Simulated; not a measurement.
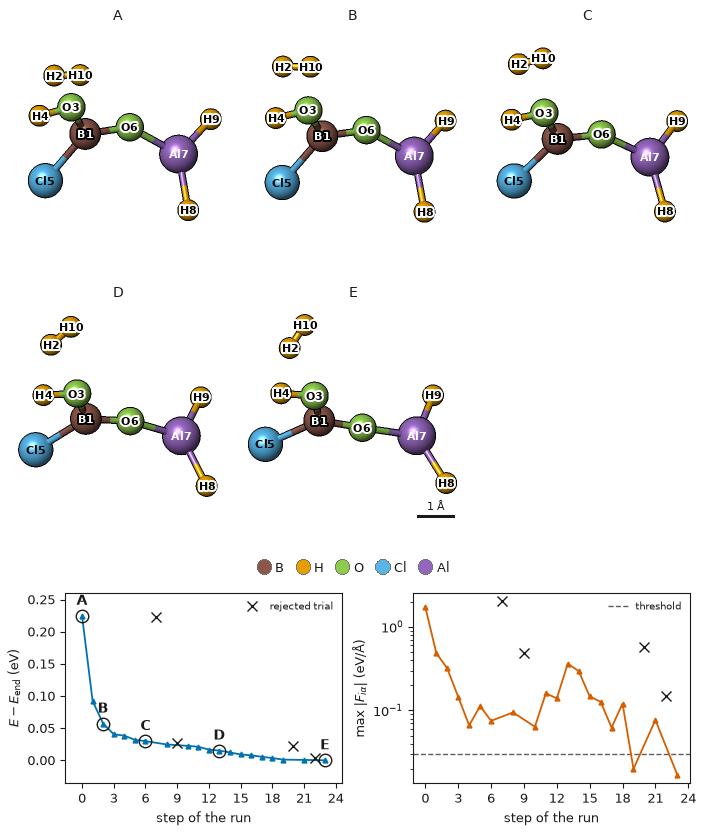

Frames of a relaxation of AlBH$_{5}$O$_{2}$Cl, marked on the history of the run. The picture is a ball-and-stick view, seen at a tilt.

The run was meant to prepare an end point of a later path (reaction) calculation, from a guessed geometry; whether the relaxed structure still is that end point isn't judged here.

Level of theory: RKS r2SCAN-D4/def2-SVP.

Input
```yaml
crystal:
  periodic: [false, false, false]
  atoms:
    - { symbol: B, position_ang: [-0.144919, 0.363893, -0.314813] }
    - { symbol: H, position_ang: [0.290611, -0.189958, 1.98088] }
    - { symbol: O, position_ang: [1.137288, 0.153095, -0.68232] }
    - { symbol: H, position_ang: [1.298458, -0.747382, -0.988247] }
    - { symbol: Cl, position_ang: [-1.3443, -0.972659, -0.47739] }
    - { symbol: O, position_ang: [-0.55716, 1.595364, 0.12504] }
    - { symbol: Al, position_ang: [-1.822968, 2.755421, 0.156231] }
    - { symbol: H, position_ang: [-2.926636, 2.719515, -0.98258] }
    - { symbol: H, position_ang: [-1.764139, 3.79659, 1.347413] }
    - { symbol: H, position_ang: [0.178664, 0.51522, 1.921185] }
basis:
  gaussian: { orbitals: def2-SVP }
hamiltonian:
  xc: r2scan
  dispersion: d4
relax:
  f_tol: 0.03
  max_steps: 50
```

Run as
```bash
dft run input.yaml --threads 4 --pin off --max-ram 5120MiB --backend cpu --events-out ev --progress --plain --runs-dir out
```

Q: What happens along the run?

A: The atom that moves furthest after the best rigid fit is H10 (0.90 Å). By element the largest moves are H 0.90 Å, O 0.66 Å, Cl 0.56 Å, B 0.29 Å, Al 0.19 Å. Near-neighbour distances that change, for instance: H2–H10 0.716 → 0.759 Å, B1–O6 1.371 → 1.333 Å, O6–Al7 1.717 → 1.706 Å, Al7–H8 1.586 → 1.578 Å. Among the angles between lasting bonds that change: B1–O6–Al7 146.5° → 177.4°. After 19 accepted moves (23 points after the start) the energy has fallen by 0.225 eV. The largest force component goes from 1.7 to 0.017 eV/Å. The line search rejected the trial steps at points 7, 9, 20, 22 of the run, counted from 0. The forces were under the threshold at step 19 (counted from 0), but the run went on from there. Cost: 50 s on 4 threads of Arm Neoverse V2, with other jobs on the host, peak memory 0.18 GiB. From step 0 to 2: H2 moves most (0.39 Å), energy −0.168 eV. From step 2 to 6: H2 moves most (0.26 Å), energy −0.027 eV. From step 6 to 13: H8 moves most (0.35 Å), energy −0.015 eV. From step 13 to 23: Cl and O atoms move most (0.21 Å), energy −0.015 eV.

Limits of the set-up: the start holds two separate molecules, 2.2 Å apart at their closest, whose relative position is a soft coordinate.
